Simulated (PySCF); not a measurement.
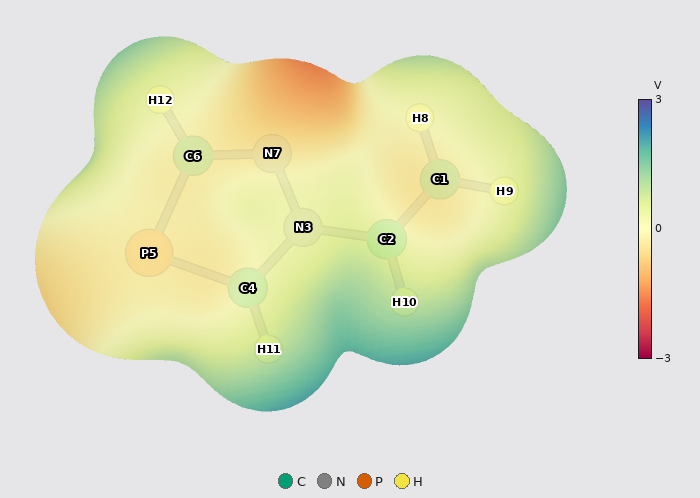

Figure 1: C4H5N2P (SMILES C=Cn1cpcn1). The molecular electrostatic potential painted on the density surface at 0.004 e/bohr³, seen across its widest extent; the colour scale runs from red (negative) to blue (positive).

Geometry: GFN2-xTB.

Computed with wB97X-D/def2-SVPD, SCF density, gas phase (PySCF).

```xyz
12

C    -2.1250   -0.2781    0.3386
C    -1.1388    0.5918    0.1801
N     0.1830    0.2166   -0.0317
C     1.2043    1.0905   -0.1951
P     2.7122    0.3057   -0.4369
C     1.7952   -1.1964   -0.2897
N     0.5169   -1.0638   -0.0851
H    -1.9334   -1.3359    0.3093
H    -3.1350    0.0495    0.5002
H    -1.2855    1.6625    0.2023
H     1.0046    2.1467   -0.1630
H     2.2027   -2.1897   -0.3550
```

> Where is the surface potential most negative and most positive?

The most negative region (about −1.5 V, or −35 kcal/mol for a unit charge) lies over N7, the most positive (about +2.0 V, or +46 kcal/mol for a unit charge) over H10 and H11. N7 is a likely acceptor of a hydrogen bond.

Time and hardware: the TDDFT wB97X-D/def2-SVPD run behind this (12 atoms in its input) needed 1.8 min of wall time on one thread (processor not recorded).
